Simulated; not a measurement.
# 4 H2O + 1 CH3CN in a periodic box: molecular dynamics

The plan is to see how the packed molecules move, order and perhaps react. The start is relaxed first. Runs: 300 steps of 0.5 fs under a Langevin thermostat at 400 K; 400 steps of 0.5 fs under a Langevin thermostat at 400 K. The molecules were packed at random to 0.907 g/cm³.

All numbers below are computed with an electronic-structure code (DFT PBE+D3(BJ), plane waves, PAW, scalar-relativistic, no spin polarisation).

## 1. The starting structure

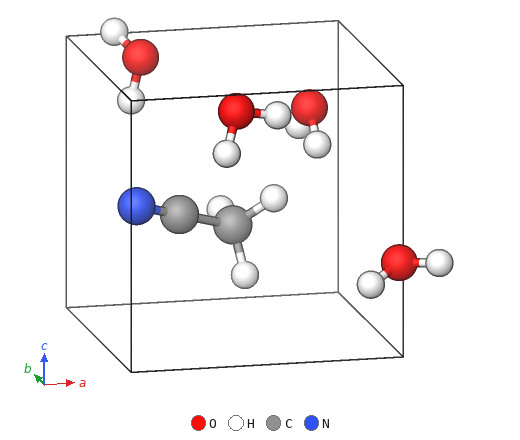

The starting structure, seen slightly off an axis (oxygen red, hydrogen white, carbon grey, nitrogen blue). Each atom of the cell is drawn once.

Coordinates:

```xyz
18
Lattice="5.9155 0.0000 0.0000 0.0000 5.9155 0.0000 0.0000 0.0000 5.9155" Properties=species:S:1:pos:R:3 pbc="T T T"
O     5.7338    5.8851    1.9191
H     4.9875    5.3510    1.6093
H     6.4529    5.2447    2.0234
O     1.0925    4.1045    5.6717
H     0.7121    4.9076    6.0568
H     0.9051    4.1871    4.7250
O     2.3184    0.5084    5.2815
H     2.0039    0.0613    4.4820
H     3.2540    0.6815    5.1005
O     4.3663    2.4306    4.7876
H     4.3240    3.2175    4.2244
H     4.3605    1.6928    4.1601
C     2.8328    2.9928    2.1873
C     1.5448    2.4520    2.6144
N     0.5058    2.0158    2.9590
H     3.0307    2.7162    1.1500
H     2.8278    4.0814    2.2666
H     3.6330    2.5976    2.8158
```

## 2. Preparing the start

Contents of input.yaml:

```yaml
crystal:
  lattice:
    - [5.915482, 0.0, 0.0]
    - [0.0, 5.915482, 0.0]
    - [0.0, 0.0, 5.915482]
  atoms:
    - { symbol: O, position: [0.9692821, 0.9948572, 0.3244212] }
    - { symbol: H, position: [0.843133, 0.9045689, 0.2720453] }
    - { symbol: H, position: [1.0908512, 0.8866043, 0.3420578] }
    - { symbol: O, position: [0.1846881, 0.6938548, 0.9587813] }
    - { symbol: H, position: [0.1203772, 0.8296238, 1.023894] }
    - { symbol: H, position: [0.1530001, 0.7078235, 0.7987514] }
    - { symbol: O, position: [0.3919243, 0.0859469, 0.892828] }
    - { symbol: H, position: [0.3387475, 0.0103631, 0.7576684] }
    - { symbol: H, position: [0.5500896, 0.1152032, 0.8622238] }
    - { symbol: O, position: [0.7381211, 0.4108937, 0.8093295] }
    - { symbol: H, position: [0.7309647, 0.5439154, 0.7141306] }
    - { symbol: H, position: [0.7371272, 0.2861704, 0.7032545] }
    - { symbol: C, position: [0.4788789, 0.5059206, 0.3697536] }
    - { symbol: C, position: [0.2611374, 0.4145066, 0.4419645] }
    - { symbol: "N", position: [0.0855001, 0.340769, 0.5002121] }
    - { symbol: H, position: [0.5123342, 0.4591712, 0.1944069] }
    - { symbol: H, position: [0.4780414, 0.6899604, 0.3831652] }
    - { symbol: H, position: [0.6141456, 0.4391129, 0.476012] }
basis:
  ecutwfc: 420.0
kpoints:
  mp_grid: { grid: [1, 1, 1] }
hamiltonian:
  xc: pbe
  dispersion: d3bj
scf:
  occupations: { method: fermi_dirac, width: 0.05 }
  lower_state_search: "off"
relax:
  f_tol: 0.3
  max_steps: 15
  adjacent_minimum: "off"
```

The run is started by

```bash
$ dft run input.yaml --threads 1 --pin off --max-ram 3072MiB --backend cpu --events-out ev --progress --plain --runs-dir out
```

Output, shortened:

```text
Warning: RAYON_NUM_THREADS=1 ignored (pool sized by the plan → 1); use --threads N
[...]
Pseudopotentials: kind: paw
Pseudopotential: O, paw, valence charge 6, recommended cutoff 420 eV (normal), O.paw
Pseudopotential: H, paw, valence charge 1, recommended cutoff 420 eV (normal), H.paw
Pseudopotential: C, paw, valence charge 4, recommended cutoff 420 eV (normal), C.paw
Pseudopotential: N, paw, valence charge 5, recommended cutoff 420 eV (normal), N.paw
Functional definition: PBE
[...]
Crystal: 18 atoms, lattice volume = 207.000 Å³
Basis set: ecut = 420 eV, 3959 PW (Γ), exchange–correlation on 80×80×80 points (8 copies of the dense FFT grid, shifted against one another)
[...]
Space group: P1 (ITA 1), of the structure as read, at distance tolerance 5.9e-5 Å
k-points: 1
[...]
SCF iter   1: F=—  HF=-3329.949491 eV  |F-HF|=—  |Δ(HF+E_count)|=         —  Δρ=4.14e-3  dr2=4.33e-2  ethr=1.77e-3  ⟨swp⟩=6.0  Hψ=202  notcnv=0  defer=3
[...]
relax step   1: F+E_penalty+E_count = -3329.93864740 eV  Δ(F+E_penalty+E_count) = +0.000e0 eV  max|allowed force component| = 1.893e0 eV/Å  Δτ_max = 0.0000 Å  (6 SCF iters, dr2 threshold 1.00e-4 eV, accepted)
[...]
relax step   4: F+E_penalty+E_count = -3331.18083095 eV  Δ(F+E_penalty+E_count) = -3.764e-1 eV  max|allowed force component| = 1.496e0 eV/Å  Δτ_max = 0.1950 Å  (7 SCF iters, dr2 threshold 1.00e-4 eV, accepted)
[...]
relax step   5: F+E_penalty+E_count = -3331.49987477 eV  Δ(F+E_penalty+E_count) = -3.190e-1 eV  max|allowed force component| = 1.899e0 eV/Å  Δτ_max = 0.1947 Å  (7 SCF iters, dr2 threshold 1.00e-4 eV, accepted)
```

## 3. The log goes on: start relaxed

The log, continued:

```text
preconditioner: auto → Resta (q_TF=auto, 2.138 Å⁻¹)  ε∞=2.2  [insulator: Δε(μ)=4.894 eV  Ē_g=16.221 eV  σ=0.050 eV  W_gap=1.00  n_scr=32 (ndim 8)  ℏωp=17.9 eV  f_vac=0.266  D(μ)=0.00/eV (n_scr^D=0)  ε∞_Penn≈2.2]
relax step   6: F+E_penalty+E_count = -3331.79835400 eV  Δ(F+E_penalty+E_count) = -2.985e-1 eV  max|allowed force component| = 1.651e0 eV/Å  Δτ_max = 0.1948 Å  (7 SCF iters, dr2 threshold 1.00e-4 eV, accepted)
preconditioner: auto → Resta (q_TF=auto, 2.138 Å⁻¹)  ε∞=2.2  [insulator: Δε(μ)=4.772 eV  Ē_g=16.321 eV  σ=0.050 eV  W_gap=1.00  n_scr=32 (ndim 8)  ℏωp=17.9 eV  f_vac=0.268  D(μ)=0.00/eV (n_scr^D=0)  ε∞_Penn≈2.2]
relax step   7: F+E_penalty+E_count = -3332.02773496 eV  Δ(F+E_penalty+E_count) = -2.294e-1 eV  max|allowed force component| = 1.580e0 eV/Å  Δτ_max = 0.1950 Å  (7 SCF iters, dr2 threshold 1.00e-4 eV, accepted)
preconditioner: auto → Resta (q_TF=auto, 2.138 Å⁻¹)  ε∞=2.2  [insulator: Δε(μ)=4.977 eV  Ē_g=16.402 eV  σ=0.050 eV  W_gap=1.00  n_scr=32 (ndim 8)  ℏωp=17.9 eV  f_vac=0.274  D(μ)=0.00/eV (n_scr^D=0)  ε∞_Penn≈2.2]
relax step   8: F+E_penalty+E_count = -3332.19059608 eV  Δ(F+E_penalty+E_count) = -1.629e-1 eV  max|allowed force component| = 6.093e-1 eV/Å  Δτ_max = 0.2000 Å  (7 SCF iters, dr2 threshold 1.00e-4 eV, accepted)
preconditioner: auto → Resta (q_TF=auto, 2.138 Å⁻¹)  ε∞=2.2  [insulator: Δε(μ)=4.872 eV  Ē_g=16.388 eV  σ=0.050 eV  W_gap=1.00  n_scr=32 (ndim 8)  ℏωp=17.9 eV  f_vac=0.275  D(μ)=0.00/eV (n_scr^D=0)  ε∞_Penn≈2.2]
relax step   9: F+E_penalty+E_count = -3332.26133532 eV  Δ(F+E_penalty+E_count) = -7.074e-2 eV  max|allowed force component| = 1.188e0 eV/Å  Δτ_max = 0.1949 Å  (8 SCF iters, accepted)
preconditioner: auto → Resta (q_TF=auto, 2.138 Å⁻¹)  ε∞=2.2  [insulator: Δε(μ)=4.972 eV  Ē_g=16.394 eV  σ=0.050 eV  W_gap=1.00  n_scr=32 (ndim 8)  ℏωp=17.9 eV  f_vac=0.277  D(μ)=0.00/eV (n_scr^D=0)  ε∞_Penn≈2.2]
relax step  10: F+E_penalty+E_count = -3332.33097400 eV  Δ(F+E_penalty+E_count) = -6.964e-2 eV  max|allowed force component| = 8.263e-1 eV/Å  Δτ_max = 0.2000 Å  (6 SCF iters, dr2 threshold 1.00e-4 eV, accepted)
preconditioner: auto → Resta (q_TF=auto, 2.138 Å⁻¹)  ε∞=2.2  [insulator: Δε(μ)=4.987 eV  Ē_g=16.413 eV  σ=0.050 eV  W_gap=1.00  n_scr=32 (ndim 8)  ℏωp=17.9 eV  f_vac=0.273  D(μ)=0.00/eV (n_scr^D=0)  ε∞_Penn≈2.2]
relax step  11: F+E_penalty+E_count = -3332.39549324 eV  Δ(F+E_penalty+E_count) = -6.452e-2 eV  max|allowed force component| = 5.341e-1 eV/Å  Δτ_max = 0.2000 Å  (6 SCF iters, dr2 threshold 1.00e-4 eV, accepted)
preconditioner: auto → Resta (q_TF=auto, 2.138 Å⁻¹)  ε∞=2.2  [insulator: Δε(μ)=5.022 eV  Ē_g=16.427 eV  σ=0.050 eV  W_gap=1.00  n_scr=32 (ndim 8)  ℏωp=17.9 eV  f_vac=0.271  D(μ)=0.00/eV (n_scr^D=0)  ε∞_Penn≈2.2]
relax step  12: F+E_penalty+E_count = -3332.45167485 eV  Δ(F+E_penalty+E_count) = -5.618e-2 eV  max|allowed force component| = 2.115e-1 eV/Å  Δτ_max = 0.2000 Å  (7 SCF iters, dr2 threshold 1.00e-4 eV, accepted)
preconditioner: auto → Resta (q_TF=auto, 2.138 Å⁻¹)  ε∞=2.2  [insulator: Δε(μ)=4.962 eV  Ē_g=16.424 eV  σ=0.050 eV  W_gap=1.00  n_scr=32 (ndim 8)  ℏωp=17.9 eV  f_vac=0.270  D(μ)=0.00/eV (n_scr^D=0)  ε∞_Penn≈2.2]
relax step  13: F+E_penalty+E_count = -3332.45167522 eV  Δ(F+E_penalty+E_count) = -3.651e-7 eV  max|allowed force component| = 2.114e-1 eV/Å  Δτ_max = 0.0000 Å  (4 SCF iters, accepted)
preconditioner: auto → Resta (q_TF=auto, 2.138 Å⁻¹)  ε∞=2.2  [insulator: Δε(μ)=4.838 eV  Ē_g=16.323 eV  σ=0.050 eV  W_gap=1.00  n_scr=32 (ndim 8)  ℏωp=17.9 eV  f_vac=0.269  D(μ)=0.00/eV (n_scr^D=0)  ε∞_Penn≈2.2]
relax step  14: F+E_penalty+E_count = -3332.41858373 eV  Δ(F+E_penalty+E_count) = +3.309e-2 eV  max|allowed force component| = 1.343e0 eV/Å  Δτ_max = 0.1955 Å  (9 SCF iters, rejected (line search))
preconditioner: auto → Resta (q_TF=auto, 2.138 Å⁻¹)  ε∞=2.2  [insulator: Δε(μ)=5.083 eV  Ē_g=16.439 eV  σ=0.050 eV  W_gap=1.00  n_scr=32 (ndim 8)  ℏωp=17.9 eV  f_vac=0.270  D(μ)=0.00/eV (n_scr^D=0)  ε∞_Penn≈2.2]
relax step  15: F+E_penalty+E_count = -3332.46293243 eV  Δ(F+E_penalty+E_count) = -1.126e-2 eV  max|allowed force component| = 4.807e-1 eV/Å  Δτ_max = 0.0955 Å  (9 SCF iters, accepted)
preconditioner: auto → Resta (q_TF=auto, 2.138 Å⁻¹)  ε∞=2.2  [insulator: Δε(μ)=4.995 eV  Ē_g=16.421 eV  σ=0.050 eV  W_gap=1.00  n_scr=32 (ndim 8)  ℏωp=17.9 eV  f_vac=0.268  D(μ)=0.00/eV (n_scr^D=0)  ε∞_Penn≈2.2]
relax step  16: F+E_penalty+E_count = -3332.47565352 eV  Δ(F+E_penalty+E_count) = -1.272e-2 eV  max|allowed force component| = 2.980e-1 eV/Å  Δτ_max = 0.1000 Å  (8 SCF iters, accepted)
Free energy (F): -3332.475654 eV
Harris-Foulkes:  -3332.475654 eV  (|F-HF|=2.92e-8)
Internal energy: -3332.475654 eV  (E = F + TS)
[...]
E sigma→0 (E₀):  -3332.475654 eV
Fermi energy:    -0.278824 eV
--- Per-component energies (eV) ---
  E_band       = -455.762935
  E_kinetic    = 1156.433056
  E_local      = -3469.379483  (includes V_loc(G=0)·N_el)
  E_nonlocal   = 313.831496
  E_hartree    = 1209.348769
  E_xc         = -543.104747
  E_vxc        = -689.470088  (∫ρ·V_xc dr)
  E_paw        = -966.668797  (= ΣΔE_a)
  E_vpaw       = -185.863649  (= ΣTr[D̂ρ^β])
  E_aug_tail   = -0.003523  (compensation charges beyond the density's cutoff)
  E_ewald      = -1032.273356
  E_disp       = -0.659068  (pairwise vdW)
  E_smearing   = -0.000000  (= −TS)
  E_closure    = 0.000000  (closes the sum)
  Σ components = -3332.475654   (vs F -3332.475654, Δ=0.00e0)
--- Forces (eV/Å), atoms counted from 1 ---
  atom   1  O      0.29798840     0.19704523     0.01481486
  atom   2  H     -0.04178407     0.00069084     0.05089279
  atom   3  H     -0.25152900    -0.19595320    -0.07120051
  atom   4  O      0.03561093    -0.09677168    -0.25348062
  atom   5  H      0.01298510    -0.00955518     0.01451955
  atom   6  H     -0.05170585     0.14187240     0.20126074
  atom   7  O      0.04136182     0.04480360    -0.01311629
  atom   8  H     -0.00525346    -0.01226589     0.02927415
  atom   9  H     -0.04737759    -0.03166135     0.01662101
  atom  10  O      0.02765193     0.03157925     0.00363394
  atom  11  H     -0.00445740    -0.04884892    -0.00638078
  atom  12  H     -0.00282313    -0.00092850     0.00772823
  atom  13  C      0.01316544     0.00322154    -0.00605302
  atom  14  C     -0.00354831    -0.01542729     0.01848289
  atom  15  N     -0.00372616     0.00064213    -0.02935533
  atom  16  H     -0.00176898     0.00103846     0.01539426
  atom  17  H      0.00361618    -0.01518956    -0.00145102
  atom  18  H     -0.01844196     0.00565746     0.00852540
  max |Σ_I F_I| component: 1.10e-4 eV/Å
--- Relaxed structure (16 steps of the walk, 15 accepted, 0 SCFs on fresh bases) ---
  F+E_penalty+E_count = -3332.47565352 eV   max|allowed force component| = 2.980e-1 eV/Å
  atoms:
    - { symbol: O, position: [0.8504229370307814, 0.9241652122583205, 0.33976361671872407] }
    - { symbol: H, position: [0.9157638238486115, 0.8560800900099373, 0.2034741939198493] }
    - { symbol: H, position: [0.9626087298027927, 1.0385623132494435, 0.3832459722855117] }
    - { symbol: O, position: [0.10118422422659279, 0.7003366494785996, 0.9683765651983931] }
    - { symbol: H, position: [0.20359095628989807, 0.832847671095322, 0.9539009629365138] }
    - { symbol: H, position: [0.10905138220192287, 0.6306372672475242, 0.8188766785360869] }
    - { symbol: O, position: [0.3536079643605556, 0.08101779679999924, 0.9227981279190862] }
    - { symbol: H, position: [0.2818028683686811, 0.15902254788731152, 0.79627981520118] }
    - { symbol: H, position: [0.5123871442682643, 0.12843006326742176, 0.9096533269507329] }
    - { symbol: O, position: [0.7422078153073461, 0.3382436376079356, 0.8164221459204015] }
    - { symbol: H, position: [0.7993601245042911, 0.4580150168203148, 0.9135379483351097] }
    - { symbol: H, position: [0.8670250136416372, 0.31055793036789703, 0.711561173271399] }
    - { symbol: C, position: [0.49364606286486906, 0.5107735961217003, 0.30859980690310285] }
    - { symbol: C, position: [0.30460646380668155, 0.4130975887497865, 0.4250470402120722] }
    - { symbol: N, position: [0.15260789668626043, 0.33122693508151974, 0.5198960739466764] }
    - { symbol: H, position: [0.454928944917526, 0.512222649588379, 0.12695668658412476] }
    - { symbol: H, position: [0.5264013474703191, 0.6848385573114623, 0.36582588852890807] }
    - { symbol: H, position: [0.6471400004029688, 0.40919037705712463, 0.3406840766321258] }
```

Wall time 16 s (1 thread of Arm Neoverse V2, shared host); peak memory 0.32 GiB.

The steps of the relaxation:

| step | energy from step 1 (eV/cell) | largest force component (eV/Å) |
| --- | --- | --- |
| 1 | 0.0000 | 1.8935 |
| 2 | -0.5658 | 1.0450 |
| 3 | -0.8658 | 1.6194 |
| 4 | -1.2422 | 1.4961 |
| 5 | -1.5612 | 1.8986 |
| 6 | -1.8597 | 1.6514 |
| 7 | -2.0891 | 1.5800 |
| 8 | -2.2519 | 0.6093 |
| 9 | -2.3227 | 1.1875 |
| 10 | -2.3923 | 0.8263 |
| 11 | -2.4568 | 0.5341 |
| 12 | -2.5130 | 0.2115 |
| 13 | -2.5130 | 0.2114 |
| 14x | -2.4799 | 1.3427 |
| 15 | -2.5243 | 0.4807 |
| 16 | -2.5370 | 0.2980 |

Step 1 is the start. Step 13 solves the same geometry again. 1 step was tried and not accepted (marked x).

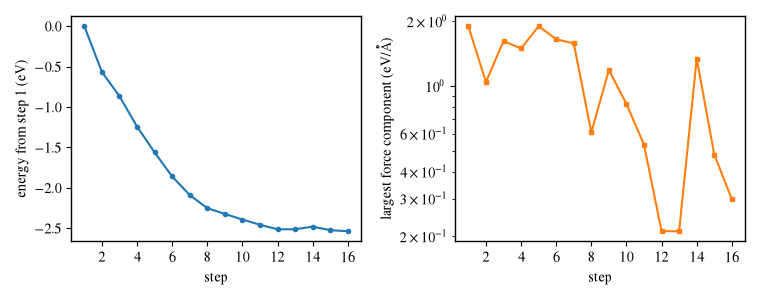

How energy and force went from step to step.

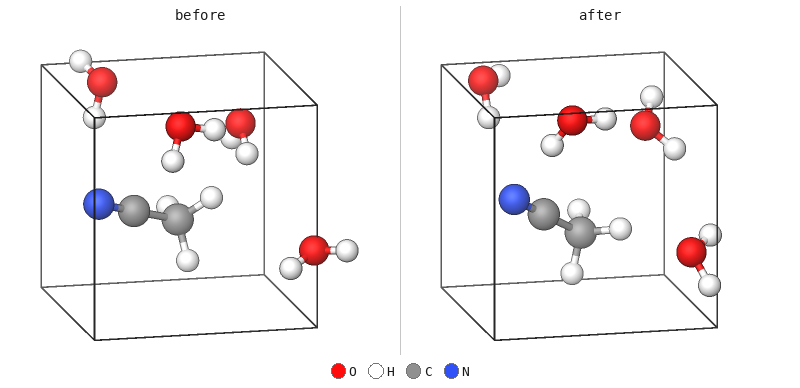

The structure before (left) and after (right), drawn at the same scale. Each atom of the cell is drawn once.

Largest move: H11, 1.35 Å.

## 4. Run 1

300 steps of 0.5 fs under a Langevin thermostat at 400 K, from the relaxed start.

Contents of input.yaml:

```yaml
crystal:
  lattice:
    - [5.915482, 0.0, 0.0]
    - [0.0, 5.915482, 0.0]
    - [0.0, 0.0, 5.915482]
  atoms:
    - { symbol: O, position: [0.85042294, 0.92416521, 0.33976362] }
    - { symbol: H, position: [0.91576382, 0.85608009, 0.20347419] }
    - { symbol: H, position: [0.96260873, 1.03856231, 0.38324597] }
    - { symbol: O, position: [0.10118422, 0.70033665, 0.96837657] }
    - { symbol: H, position: [0.20359096, 0.83284767, 0.95390096] }
    - { symbol: H, position: [0.10905138, 0.63063727, 0.81887668] }
    - { symbol: O, position: [0.35360796, 0.0810178, 0.92279813] }
    - { symbol: H, position: [0.28180287, 0.15902255, 0.79627982] }
    - { symbol: H, position: [0.51238714, 0.12843006, 0.90965333] }
    - { symbol: O, position: [0.74220782, 0.33824364, 0.81642215] }
    - { symbol: H, position: [0.79936012, 0.45801502, 0.91353795] }
    - { symbol: H, position: [0.86702501, 0.31055793, 0.71156117] }
    - { symbol: C, position: [0.49364606, 0.5107736, 0.30859981] }
    - { symbol: C, position: [0.30460646, 0.41309759, 0.42504704] }
    - { symbol: "N", position: [0.1526079, 0.33122694, 0.51989607] }
    - { symbol: H, position: [0.45492894, 0.51222265, 0.12695669] }
    - { symbol: H, position: [0.52640135, 0.68483856, 0.36582589] }
    - { symbol: H, position: [0.64714, 0.40919038, 0.34068408] }
basis:
  ecutwfc: 420.0
kpoints:
  mp_grid: { grid: [1, 1, 1] }
hamiltonian:
  xc: pbe
  dispersion: d3bj
scf:
  occupations: { method: fermi_dirac, width: 0.05 }
  lower_state_search: "off"
md:
  timestep: 0.5
  n_steps: 300
  ensemble: nvt_langevin
  temperature: 400.0
  initial_velocities: maxwell_boltzmann
  seed: 964318
  friction: 0.02
```

The run is started by

```bash
$ dft run input.yaml --threads 1 --pin off --max-ram 3072MiB --backend cpu --events-out ev --progress --plain --runs-dir out
```

Output, shortened:

```text
Warning: md: disabling space-group detection — thermal motion breaks the input geometry's symmetry, so no spatial operation reduces the k-mesh or symmetrises the density; time reversal is kept, so that k and −k are solved as one point where they differ and the mesh holds both, and exact [...]
Warning: RAYON_NUM_THREADS=1 ignored (pool sized by the plan → 1); use --threads N
[...]
Pseudopotentials: kind: paw
Pseudopotential: O, paw, valence charge 6, recommended cutoff 420 eV (normal), O.paw
Pseudopotential: H, paw, valence charge 1, recommended cutoff 420 eV (normal), H.paw
[...]
md step     3: t =     1.50 fs  T =   263.1 K  F+E_penalty+E_count = -3332.35504014 eV  E_kin = 0.612263 eV  (8 SCF iters)
[...]
md step     6: t =     3.00 fs  T =   263.4 K  F+E_penalty+E_count = -3332.31244288 eV  E_kin = 0.612864 eV  (6 SCF iters)
[...]
md step     9: t =     4.50 fs  T =   250.5 K  F+E_penalty+E_count = -3332.36880107 eV  E_kin = 0.582852 eV  (6 SCF iters)
[...]
md step    12: t =     6.00 fs  T =   191.3 K  F+E_penalty+E_count = -3332.19665830 eV  E_kin = 0.445183 eV  (5 SCF iters)
md step    13: t =     6.50 fs  T =   176.2 K  F+E_penalty+E_count = -3332.15024065 eV  E_kin = 0.410063 eV  (5 SCF iters)
md step    14: t =     7.00 fs  T =   178.8 K  F+E_penalty+E_count = -3332.13175637 eV  E_kin = 0.416017 eV  (6 SCF iters)
```

## 5. The output, continued: dynamics from the start

The log, continued, shortened:

```text
md step    15: t =     7.50 fs  T =   196.8 K  F+E_penalty+E_count = -3332.14259605 eV  E_kin = 0.458000 eV  (6 SCF iters)
[...]
md step    30: t =    15.00 fs  T =   224.5 K  F+E_penalty+E_count = -3332.10313424 eV  E_kin = 0.522376 eV  (8 SCF iters)
[...]
md step    45: t =    22.50 fs  T =   266.5 K  F+E_penalty+E_count = -3332.12080516 eV  E_kin = 0.620098 eV  (6 SCF iters)
[...]
  atom   3  H     -1.71261897    -0.80815258     0.37445033
  atom   4  O      0.29704871    -2.00856956    -0.58423233
  atom   5  H      0.34297308     1.35781133    -0.21758956
  atom   6  H     -0.69163145     0.91240950     0.88859892
  atom   7  O      0.86278864     1.12424183     1.02036005
  atom   8  H      0.44721925    -1.15555588     0.00259798
[...]
--- MD trajectory: 300 steps, t = 0.0 → 150.0 fs ---
  final state: T = 427.9 K   F+E_penalty+E_count = -3331.48767296 eV   E_kin = 0.995488 eV
```

It took 3.4 min on 1 thread of Arm Neoverse V2, shared host; peak memory 0.32 GiB.

(Part 1 of 3 ends here.)
